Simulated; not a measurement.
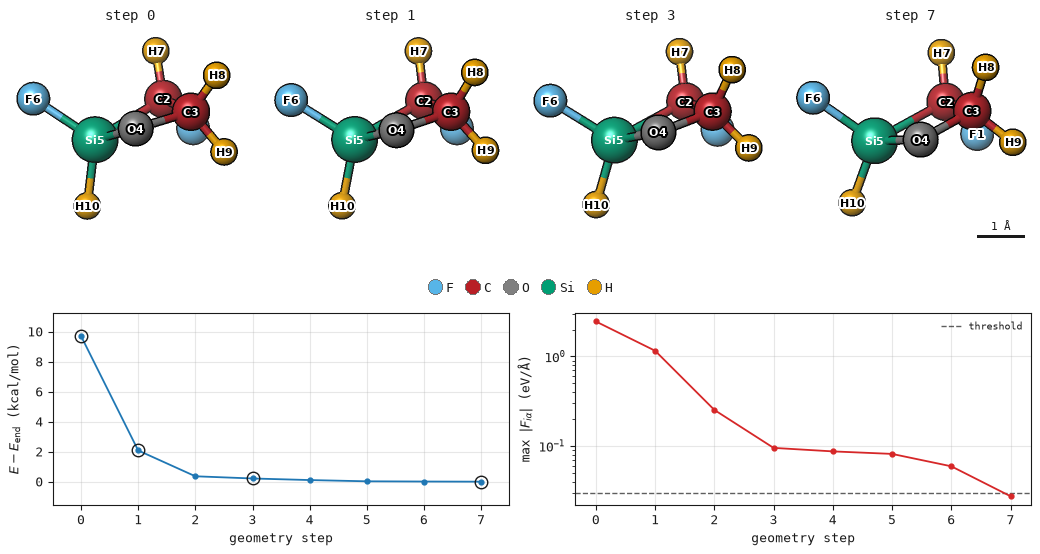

Frames of a relaxation of C$_{2}$H$_{4}$F$_{2}$OSi (coarse preliminary run), marked on the history of the run. The picture is a ball-and-stick view, seen from a free direction.

The start comes from a force field.

All numbers below come from RKS PBE-D4/def2-SVP. Set-up: force threshold 0.03 eV/Å; at most 200 steps.

Q: What happens along the run?

A: The atom that moves furthest after the best rigid fit is H10 (0.38 Å). Largest moves by element: H 0.38 Å, O 0.26 Å, F 0.22 Å, C 0.08 Å, Si 0.03 Å. Among the contacts that change: O4–Si5 1.628 → 1.694 Å, C3–H8 1.046 → 1.111 Å, C2–H7 1.071 → 1.112 Å, C2–Si5 1.872 → 1.912 Å. Bond angles that change, for instance: F6–Si5–H10 116.0° → 106.3°, O4–C3–H8 117.2° → 109.9°, O4–Si5–H10 111.0° → 116.4°. Over 7 geometry steps the energy falls by 9.71 kcal/mol. The largest force component goes from 2.5 to 0.027 eV/Å. From step 0 to 1: H10 moves most (0.12 Å), energy −7.63 kcal/mol. From step 1 to 3: H10 moves most (0.15 Å), energy −1.87 kcal/mol. From step 3 to 7: O4 moves most (0.17 Å), energy −0.21 kcal/mol.

```tsv
step	E − E(0), kcal/mol	largest force component, eV/Å
0	0.00	2.4585
1	-7.63	1.1580
2	-9.35	0.2527
3	-9.49	0.0952
4	-9.60	0.0870
5	-9.68	0.0815
6	-9.70	0.0593
7	-9.71	0.0274
```

The run behind this (10 atoms in its input) took 7.5 s (wall time) on 4 threads of Intel Xeon Platinum 8488C. The command was `dft run in.yaml --threads 4 --pin off --events-out ev --progress --plain --max-ram 10444MiB`. The host was shared with other jobs. The program was a development build.
